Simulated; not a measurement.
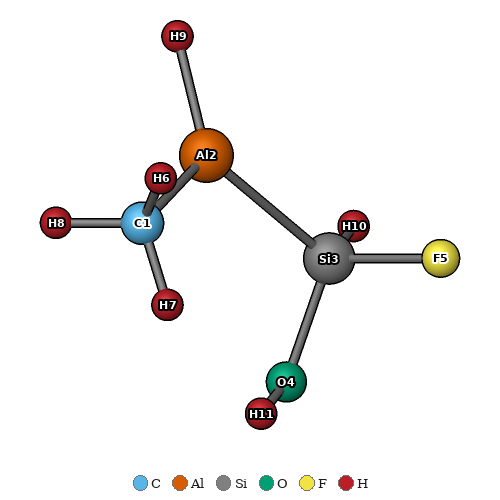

The system is CH₆AlFOSi, SMILES [CH3][AlH][SiH](O)F; the picture shows the reference structure. First axis: dihedral C1–Al2–Si3–O4. Second axis: dihedral Al2–Si3–O4–H11. Nothing is relaxed (all other coordinates rigid). The scan uses a 10 × 10 grid. Points are written as (first, second). Energies are in kJ/mol, from the lowest grid point. Theory: RKS PBE-D4/def2-SVP.

Its coordinates:

```csv
atom,x (Å),y (Å),z (Å)
C,-1.4331,0.6452,-1.1932
Al,0.2133,-0.4308,-1.0638
Si,1.4043,-0.4810,1.1043
O,0.3076,-0.5583,2.3821
F,2.2494,0.9411,1.1838
H,-1.3277,1.4061,-1.9978
H,-1.7114,1.1791,-0.2620
H,-2.2945,0.0066,-1.4891
H,0.7295,-1.2298,-2.3589
H,2.3758,-1.5861,1.4126
H,-0.4477,0.0509,2.3025
```

Range: dihedral C1–Al2–Si3–O4 from −180 to 144°; dihedral Al2–Si3–O4–H11 from −180 to 144°.

**Predict the map.**

The lowest grid point is at (36°, −36°). Some other grid points that lie below all their computed neighbours, which need not make them true minima: (−144°, −36°) (1.8 kJ/mol higher); (72°, −180°) (2.8 kJ/mol higher). The highest grid point, (−144°, 72°), lies 22.5 kJ/mol above the lowest.

| dihedral Al2–Si3–O4–H11 ↓, dihedral C1–Al2–Si3–O4 → | −180 | −144 | −108 | −72 | −36 | 0 | 36 | 72 | 108 | 144 |
| --- | --- | --- | --- | --- | --- | --- | --- | --- | --- | --- |
| 144 | 5.9 | 5.6 | 5.4 | 6.0 | 6.2 | 5.3 | 3.9 | 3.3 | 4.2 | 5.4 |
| 108 | 14.3 | 14.4 | 13.4 | 12.8 | 13.1 | 12.9 | 12.0 | 11.0 | 11.3 | 12.8 |
| 72 | 20.3 | 22.5 | 21.8 | 19.4 | 18.4 | 19.0 | 19.7 | 19.0 | 17.6 | 17.9 |
| 36 | 17.1 | 21.0 | 22.4 | 19.9 | 16.8 | 16.7 | 18.4 | 19.4 | 17.7 | 15.7 |
| 0 | 7.6 | 10.2 | 13.7 | 13.7 | 10.0 | 7.7 | 8.2 | 11.1 | 11.6 | 9.1 |
| −36 | 1.9 | 1.8 | 4.5 | 6.6 | 4.8 | 1.5 | 0.0 | 2.2 | 5.2 | 4.6 |
| −72 | 5.8 | 4.6 | 5.3 | 6.9 | 6.7 | 4.6 | 2.8 | 3.1 | 5.8 | 7.0 |
| −108 | 11.9 | 11.7 | 11.4 | 11.6 | 11.5 | 10.7 | 9.6 | 8.9 | 9.9 | 11.3 |
| −144 | 9.8 | 10.6 | 10.7 | 10.4 | 9.9 | 9.3 | 8.8 | 8.1 | 8.0 | 8.8 |
| −180 | 4.3 | 4.7 | 5.1 | 5.5 | 5.1 | 4.2 | 3.2 | 2.8 | 3.1 | 3.7 |

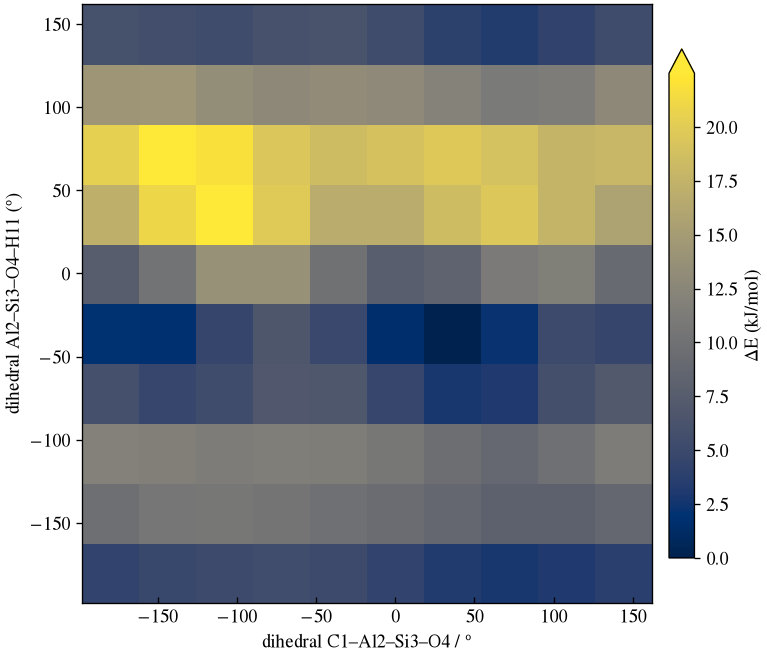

Drawn: one coloured cell a grid point, one colour for all values above the top of the scale.

The whole map (100 points run) took 9.9 min on 1 thread of Intel(R) Xeon(R) Platinum 8375C CPU @ 2.90GHz (Ice Lake), with other jobs on the host.
